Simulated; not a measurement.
# Sr6MgAg: band-structure calculation

System: Sr6MgAg (R-3m, 8 atoms in the cell).
Method: DFT PBE, scalar-relativistic, plane waves, PAW, no spin polarisation.

The structure was made by a generator, so it may or may not be a known phase. Figures and captions count atoms from 1; the log counts them from 0 in places.

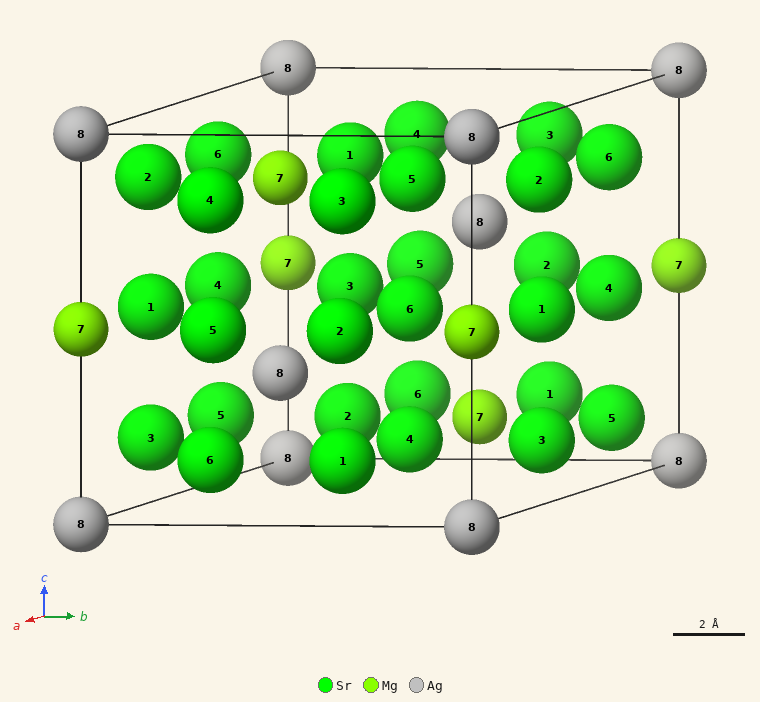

Fig. 1: The structure as given in the input (spheres-only view of the cell 3 times as large as that of the calculation, set on its symmetry axes, seen at an oblique angle; atoms are numbered from 1 in the order of the input). An atom can appear more than once, as a periodic image.

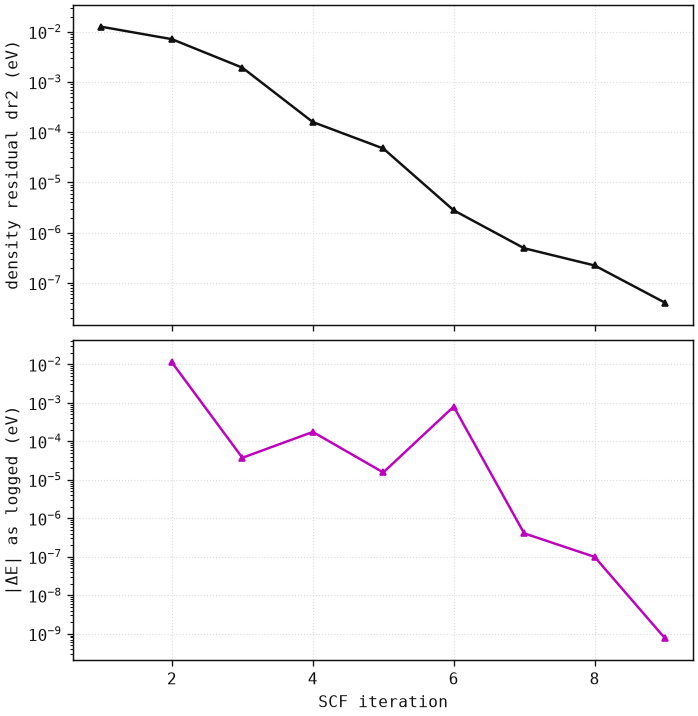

Fig. 2: Convergence of the self-consistent field: density residual dr2 and size of the energy change against the SCF iteration. The residual falls at every step.

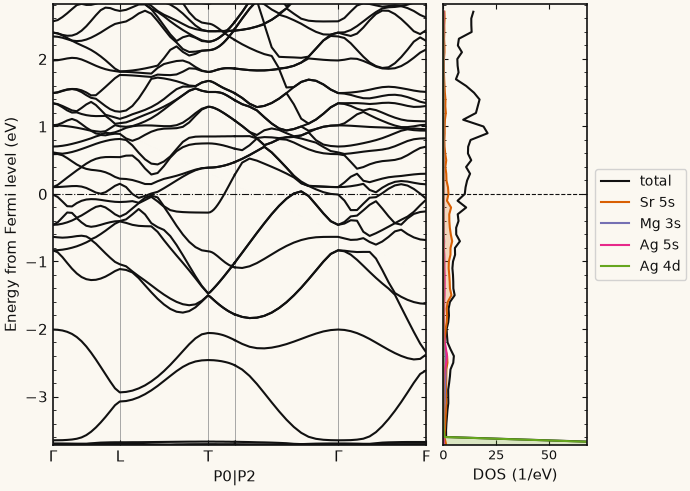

Fig. 3: Band structure along Γ–L–T–P0|P2–Γ–F and density of states (projected on Löwdin-orthogonalised atomic shells), with energies from the Fermi level. Bands cross the Fermi level: a metal at this level of theory.

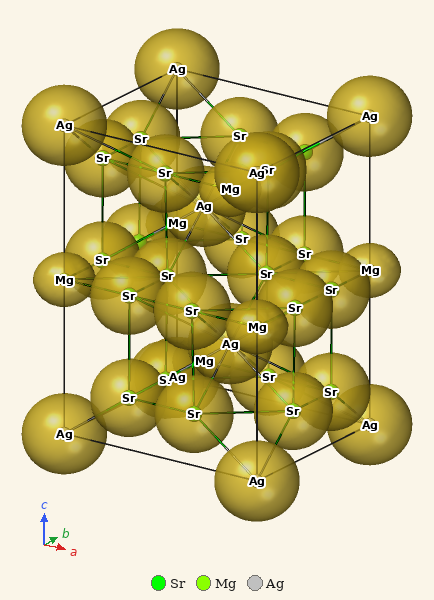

Fig. 4: Isosurface of the valence pseudo-density at 0.1 e/Å³ (yellow), seen slightly off an axis. Sticks mark near contacts. The outline is the cell set on symmetry axes. At this value the density breaks into separate islands; it holds about 85 % of the electrons treated as valence (semicore included). It is pinched off along the Sr–Sr (3.58 Å), Sr–Mg (3.73 Å), Sr–Ag (4.11 Å) and Sr–Sr (3.73 Å) contacts. On the grid the lowest density along these lines, outside the cores, is 0.06 e/Å³ (Sr–Sr, 3.58 Å), 0.07 e/Å³ (Sr–Mg, 3.73 Å), 0.05 e/Å³ (Sr–Ag, 4.11 Å) and 0.05 e/Å³ (Sr–Sr, 3.73 Å). The fields are those of the smooth PAW valence density.

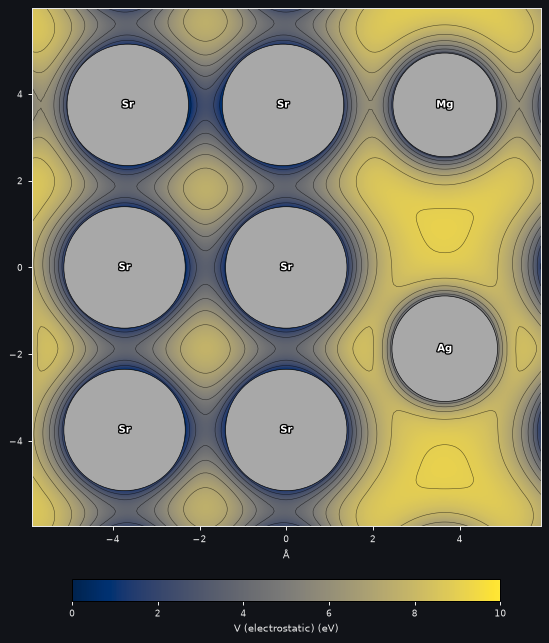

Fig. 5: Electrostatic potential (local pseudopotential plus Hartree) felt by an electron on the (100) plane of the conventional cell. Grey discs, where drawn, cover atomic cores. Atoms in the plane: Sr, Mg and Ag. Outside the cores the potential energy rises away from the atoms and is highest about 2.8 Å from the nearest atoms; outside the discs it spans about 9 eV, and its zero is arbitrary.

These pictures come from the run below.

### Input file
```yaml
crystal:
  lattice:
    - [5.5199455372, 3.1869420418, 3.7490156463]
    - [-5.5199455372, 3.1869420418, 3.7490156463]
    - [0.0, -6.3738840836, 3.7490156462]
  atoms:
    - { symbol: Sr, position: [0.1621482747, 0.8378517253, 0.5] }
    - { symbol: Sr, position: [0.5, 0.1621482747, 0.8378517253] }
    - { symbol: Sr, position: [0.8378517253, 0.5, 0.1621482747] }
    - { symbol: Sr, position: [0.8378517253, 0.1621482747, 0.5] }
    - { symbol: Sr, position: [0.5, 0.8378517253, 0.1621482747] }
    - { symbol: Sr, position: [0.1621482747, 0.5, 0.8378517253] }
    - { symbol: Mg, position: [0.5, 0.5, 0.5] }
    - { symbol: Ag, position: [0.0, 0.0, 0.0] }
basis:
  ecutwfc: 420
kpoints:
  mp_grid: { grid: [6, 6, 6] }
  band_path:
    path:
      - [[0.0, 0.0, 0.0], [0.5, 0.0, 0.0], [0.5, -0.5, 0.5], [0.39730682, -0.60269318, 0.39730682]]
      - [[0.39730682, 0.39730682, 0.39730682], [0.0, 0.0, 0.0], [0.5, -0.5, 0.0]]
    npoints: 14
hamiltonian:
  xc: pbe
scf:
  occupations: { method: gaussian, width: 0.1 }
  n_extra_bands: 20
output:
  forces: true
  stress: true
  eigenvalues: true
  populations: true
  dos: { projected: true, de: 0.02, nscf_kmesh: { grid: [8, 8, 8] } }
  bader: true
  write_density: true
  write_potential: true
  elf: true
  volumetric_format: npy
```

Run as:
```bash
dft run input.yaml --threads 1 --pin off --max-ram 2560MiB --backend cpu --events-out ev --progress --plain --runs-dir out
```

### What the program printed
```
scf.n_extra_bands = 20 over 45 filled bands (N_el = 89.0): the run solves 65 bands
Engine: dft, x86_64-unknown-linux-gnu
Pseudopotentials: kind: paw
Pseudopotential: Sr, paw, valence charge 10, recommended cutoff 420 eV (normal), Sr.paw
Pseudopotential: Mg, paw, valence charge 10, recommended cutoff 420 eV (normal), Mg.paw
Pseudopotential: Ag, paw, valence charge 19, recommended cutoff 420 eV (normal), Ag.paw
Functional definition: PBE
  parameter kappa = 0.804
  parameter beta = 0.06672455060314922
  exchange = pbe_x(kappa = kappa, mu = beta*pi^2/3)
  correlation = pbe_c(beta = beta)
Crystal: 8 atoms, lattice volume = 395.710 Å³
Basis set: ecut = 420 eV, 7765 PW (Γ), exchange–correlation on 100×100×100 points (8 copies of the dense FFT grid, shifted against one another)
Bands: 65, of which v1, the nominal top of the filled ones, is band 45 counted from 1 (44 counted from 0)
Symmetry: 12 space group operations
Space group: R-3m (ITA 166), of the structure as read, at distance tolerance 7.3e-5 Å
k-points: 32 of 216
Non-local potential: Sr, projectors of the file, l = 0: 3, l = 1: 2, l = 2: 2
Non-local potential: Mg, projectors of the file, l = 0: 3, l = 1: 2, l = 2: 1
Non-local potential: Ag, projectors of the file, l = 0: 3, l = 1: 2, l = 2: 2, l = 3: 1
PAW form: soft (Blöchl's): semilocal exchange-correlation on the pseudo side does not see the compensation charge
PAW one-centre angular grid: Sr, 110 points (default); XC on 64 Gauss nodes
PAW one-centre angular grid: Mg, 110 points (default); XC on 64 Gauss nodes
PAW one-centre angular grid: Ag, 590 points (default); XC on 64 Gauss nodes
Initial density: superposition of atomic densities (neutral atoms: chi_scale 0, normalization atom), corrected by the library's trained network
Initial wavefunctions: pseudopotential atomic-orbital guess
Functional: x = pbe(κ = 0.804, μ = 0.2195149727645171), c = pbe(β = 0.06672455060314922)
SCF iter   1: F=—  HF=-30776.204859 eV  |F-HF|=—  |Δ(HF+E_count)|=         —  Δρ=1.27e-3  dr2=1.25e-2  ethr=1.77e-3  ⟨swp⟩=13.7  Hψ=12966  notcnv=0  defer=1
preconditioner: auto → Kerker (q_TF=auto, 2.128 Å⁻¹)  [metal: Δε(μ)=0.011 eV  Ē_g=3.943 eV  σ=0.100 eV  W_gap=0.06  n_scr=74 (ndim 8)  ℏωp=9.3 eV  f_vac=0.000  D(μ)=10.13/eV (n_scr^D=74)]
SCF iter   2: F=—  HF=-30776.216093 eV  |F-HF|=—  |Δ(HF+E_count)|=   1.12e-2  Δρ=8.39e-4  dr2=7.08e-3  ethr=1.40e-5  ⟨swp⟩=3.0  Hψ=3967  notcnv=0  defer=2
SCF iter   3: F=—  HF=-30776.216130 eV  |F-HF|=—  |Δ(HF+E_count)|=   3.73e-5  Δρ=4.98e-4  dr2=1.92e-3  ethr=7.95e-6  ⟨swp⟩=2.0  Hψ=2168  notcnv=0  defer=2
SCF iter   4: F=—  HF=-30776.215955 eV  |F-HF|=—  |Δ(HF+E_count)|=   1.75e-4  Δρ=1.40e-4  dr2=1.59e-4  ethr=2.15e-6  ⟨swp⟩=2.0  Hψ=3136  notcnv=0  defer=2
SCF iter   5: F=—  HF=-30776.215939 eV  |F-HF|=—  |Δ(HF+E_count)|=   1.55e-5  Δρ=7.16e-5  dr2=4.74e-5  ethr=1.79e-7  ⟨swp⟩=2.3  Hψ=2549  notcnv=0  defer=2
SCF iter   6: F=—  HF=-30776.215141 eV  |F-HF|=—  |Δ(HF+E_count)|=   7.99e-4  Δρ=1.87e-5  dr2=2.79e-6  ethr=5.32e-8  ⟨swp⟩=2.0  Hψ=2786  notcnv=0  defer=2
SCF iter   7: F=—  HF=-30776.215141 eV  |F-HF|=—  |Δ(HF+E_count)|=   4.06e-7  Δρ=7.50e-6  dr2=4.91e-7  ethr=3.14e-9  ⟨swp⟩=2.0  Hψ=3173  notcnv=0  defer=2
SCF iter   8: F=—  HF=-30776.215141 eV  |F-HF|=—  |Δ(HF+E_count)|=   9.93e-8  Δρ=4.01e-6  dr2=2.23e-7  ethr=1.12e-10  ⟨swp⟩=17.9  Hψ=17445  notcnv=0
SCF iter   9: F=-30776.215141 eV  HF=-30776.215141 eV  |F-HF|=2.47e-8  |Δ(HF+E_count)|=  7.60e-10  Δρ=1.78e-6  dr2=4.05e-8  ethr=1.12e-10  ⟨swp⟩=7.9  Hψ=13716  notcnv=0
SCF 1 converged in 9 iterations: F = -30776.215141 eV  dr2 = 4.05e-8
  greatest PAW one-centre occupation: 1.000 electrons in one spin orbital (limit 2), on the Ag atom at site 7 (counted from 0), in its partial waves of l = 0
NSCF: frozen V_eff on 72 k-points
NSCF: frozen V_eff on 65 k-points
SCF converged after 9 iterations
Free energy (F): -30776.215141 eV
Harris-Foulkes:  -30776.215141 eV  (|F-HF|=2.47e-8)
Internal energy: -30776.164865 eV  (E = F + TS)
E sigma→0 (E₀):  -30776.190003 eV
Entropy (-TS):   -0.050276 eV (-6.285 meV/atom)
Fermi energy:    4.961229 eV
--- Per-component energies (eV) ---
  E_band       = -1652.665744
  E_kinetic    = 2051.428897
  E_local      = -10705.440989  (includes V_loc(G=0)·N_el)
  E_nonlocal   = 1394.101744
  E_hartree    = 3759.486354
  E_xc         = -1238.690460
  E_vxc        = -1224.336988  (∫ρ·V_xc dr)
  E_paw        = -20364.623484  (= ΣΔE_a)
  E_vpaw       = -687.393700  (= ΣTr[D̂ρ^β])
  E_aug_tail   = 0.000303  (compensation charges beyond the density's cutoff)
  E_ewald      = -5672.427230
  E_smearing   = -0.050276  (= −TS)
  E_closure    = -0.000000  (closes the sum)
  Σ components = -30776.215141   (vs F -30776.215141, Δ=0.00e0)
--- Forces (eV/Å), atoms counted from 1 ---
  atom   1  Sr     0.00048038    -0.00000000     0.00000000
  atom   2  Sr    -0.00024019     0.00041602     0.00000000
  atom   3  Sr    -0.00024019    -0.00041602    -0.00000000
  atom   4  Sr    -0.00048038     0.00000000     0.00000000
  atom   5  Sr     0.00024019    -0.00041602    -0.00000000
  atom   6  Sr     0.00024019     0.00041602     0.00000000
  atom   7  Mg     0.00000000    -0.00000000     0.00000000
  atom   8  Ag    -0.00000000     0.00000000     0.00000000
  max |Σ_I F_I| component: 2.31e-17 eV/Å
--- Stress (GPa, compression-positive) ---
       -0.002743       0.000000      -0.000000
        0.000000      -0.002743      -0.000000
       -0.000000      -0.000000      -0.001941
  P = ⅓ Tr σ = -0.0025 GPa (-0.025 kbar)
--- Band table (eV; the first three rows and the last of 32) ---
  k-point 0: bands = ["-86.4048", "-71.3762", "-49.8861", "-49.8861", "-49.8860", "-38.1417", "-38.1288", "-38.1288", "-31.7831", "-31.7448", "-31.7448", "-31.7362", "-31.7362", "-31.7345", "-13.9396", "-13.9259", "-13.9259", "-13.9087", "-13.8262", "-13.8262", "-13.8168", "-13.8168", "-13.7650", "-13.7650", "-13.7433", "-13.7433", "-13.6331", "-13.6331", "-13.6053", "-13.5884", "-13.5577", "-13.5273", "1.1096", "1.2425", "1.2425", "1.2621", "1.2621", "1.3123", "2.9530", "4.1273", "4.1273", "4.3262", "4.5043", "4.5043", "4.9531", "5.0633", "5.0633", "5.5513", "5.5771", "5.6642", "5.9782", "5.9782", "6.3053", "6.3053", "6.4559", "6.4559", "6.9394", "7.2949", "7.3526", "7.3526", "7.5188", "7.9695", "7.9695", "8.0226", "8.0226"]
  k-point 1: bands = ["-86.4048", "-71.3762", "-49.8861", "-49.8861", "-49.8860", "-38.1417", "-38.1288", "-38.1288", "-31.7814", "-31.7507", "-31.7448", "-31.7361", "-31.7346", "-31.7320", "-13.9392", "-13.9275", "-13.9206", "-13.9048", "-13.8720", "-13.8578", "-13.7980", "-13.7903", "-13.7672", "-13.7571", "-13.7256", "-13.7158", "-13.6362", "-13.6308", "-13.6073", "-13.5984", "-13.5604", "-13.5385", "1.1855", "1.2423", "1.2438", "1.2574", "1.2621", "1.3307", "2.8594", "3.8063", "4.1789", "4.3334", "4.5908", "4.6342", "4.8110", "5.0791", "5.2927", "5.4134", "5.5963", "5.7150", "5.9473", "6.0607", "6.1757", "6.1793", "6.5093", "6.5174", "6.9768", "7.2073", "7.2271", "7.3222", "7.7402", "7.8205", "7.8798", "8.1544", "8.2868"]
  k-point 2: bands = ["-86.4048", "-71.3762", "-49.8861", "-49.8861", "-49.8860", "-38.1417", "-38.1288", "-38.1288", "-31.7766", "-31.7599", "-31.7448", "-31.7358", "-31.7349", "-31.7276", "-13.9377", "-13.9309", "-13.9112", "-13.8995", "-13.8969", "-13.8809", "-13.8338", "-13.8064", "-13.7203", "-13.7034", "-13.7000", "-13.6812", "-13.6446", "-13.6292", "-13.6263", "-13.6084", "-13.5700", "-13.5671", "1.2363", "1.2419", "1.2481", "1.2619", "1.2751", "1.5261", "2.4738", "3.6944", "4.2019", "4.3366", "4.4914", "4.7797", "4.8805", "4.9730", "5.3094", "5.4899", "5.7119", "5.8230", "5.8489", "5.8873", "6.1156", "6.2560", "6.3548", "6.4433", "6.8514", "7.0352", "7.3259", "7.6365", "7.7883", "7.9181", "8.0582", "8.0624", "8.1751"]
  k-point 31: bands = ["-86.4048", "-71.3762", "-49.8861", "-49.8861", "-49.8860", "-38.1417", "-38.1288", "-38.1288", "-31.7581", "-31.7571", "-31.7571", "-31.7484", "-31.7484", "-31.7105", "-13.9628", "-13.9516", "-13.9253", "-13.8828", "-13.8828", "-13.8605", "-13.7872", "-13.7872", "-13.7641", "-13.7641", "-13.6504", "-13.6504", "-13.6428", "-13.6428", "-13.6167", "-13.6021", "-13.6021", "-13.5729", "1.2282", "1.2282", "1.2519", "1.2519", "1.2930", "2.5010", "2.9021", "3.4588", "3.4588", "3.4884", "3.4884", "4.1122", "4.6853", "5.3515", "5.3515", "5.7109", "5.8128", "6.2536", "6.2536", "6.4720", "6.4720", "6.6359", "6.6359", "6.7690", "6.7690", "7.0917", "7.0917", "7.2179", "7.2179", "7.3718", "7.3718", "7.4857", "7.7788"]
--- Löwdin populations: 8 sites ---
  site symbol       q [e]
     0     Sr      9.3216
     1     Sr      9.3216
     2     Sr      9.3216
     3     Sr      9.3216
     4     Sr      9.3216
     5     Sr      9.3216
     6     Mg      9.6416
     7     Ag     19.5306
  spilling = 0.043802 (of n_electrons = 89.000000)
--- Bader charges: 8 sites ---
  site symbol  charge [e]  shift [e]
     0     Sr      0.3729     0.0000
     1     Sr      0.3728     0.0000
     2     Sr      0.3729     0.0000
     3     Sr      0.3729     0.0000
     4     Sr      0.3729     0.0000
     5     Sr      0.3729     0.0000
     6     Mg     -0.8461     0.0000
     7     Ag     -1.3911     0.0000
  estimated error of the sums over rays = 3.4e-4 e
```

### File bader_charges.tsv
```
# site	symbol	x_ang	y_ang	z_ang	partial_charge_e	electrons	volume_ang3	relative_density_drop	shared_charge_e	partial_wave_shift_e
# quadrature_error_electrons = 3.4e-4
0	Sr	-3.7298	0.0000	5.6235	0.37286	37.62714	45.60	-	0.37286	0.00000
1	Sr	1.8649	-3.2301	5.6235	0.37284	37.62716	45.60	-	0.37284	0.00000
2	Sr	1.8649	3.2301	5.6235	0.37287	37.62713	45.60	-	0.37287	0.00000
3	Sr	3.7298	0.0000	5.6235	0.37287	37.62713	45.60	-	0.37287	0.00000
4	Sr	-1.8649	3.2301	5.6235	0.37285	37.62715	45.60	-	0.37285	0.00000
5	Sr	-1.8649	-3.2301	5.6235	0.37287	37.62713	45.60	-	0.37287	0.00000
6	Mg	0.0000	0.0000	5.6235	-0.84606	12.84606	58.99	-	-0.84606	0.00000
7	Ag	0.0000	0.0000	0.0000	-1.39108	48.39108	63.10	-	-1.39108	0.00000
```

### File populations.tsv
```
# site	symbol	l	j	q
# orbitals = lowdin
# n_electrons = 89.000000
# spilling = 0.043802
0	Sr	0_4S	-	1.986119
0	Sr	0_5S	-	1.340578
0	Sr	1_4P	-	5.994884
1	Sr	0_4S	-	1.986119
1	Sr	0_5S	-	1.340578
1	Sr	1_4P	-	5.994884
2	Sr	0_4S	-	1.986119
2	Sr	0_5S	-	1.340578
2	Sr	1_4P	-	5.994884
3	Sr	0_4S	-	1.986119
3	Sr	0_5S	-	1.340578
3	Sr	1_4P	-	5.994884
4	Sr	0_4S	-	1.986119
4	Sr	0_5S	-	1.340578
4	Sr	1_4P	-	5.994884
5	Sr	0_4S	-	1.986119
5	Sr	0_5S	-	1.340578
5	Sr	1_4P	-	5.994884
6	Mg	0_2S	-	1.999615
6	Mg	0_3S	-	1.642020
6	Mg	1_2P	-	5.999952
7	Ag	0_4S	-	1.999396
7	Ag	0_5S	-	1.580027
7	Ag	1_4P	-	5.999721
7	Ag	2_4D	-	9.951411
```

### Summary

| quantity | value |
| --- | --- |
| outcome | converged |
| space group (tolerance 0.01 Å) | R-3m (166) |
| electrons treated | 89 |
| free energy | −30776.2151 eV |
| Fermi energy | 4.961 eV |
| gap on the k-point mesh | none (metallic) |
| pressure | 0.00 GPa |
| largest force (length of the vector) | under 0.001 eV/Å |
| hardware | 1 thread of AMD EPYC (Zen 5), 16 GiB of memory available, shared host |
| wall time | 69 s |
| peak memory | 1.4 GiB |
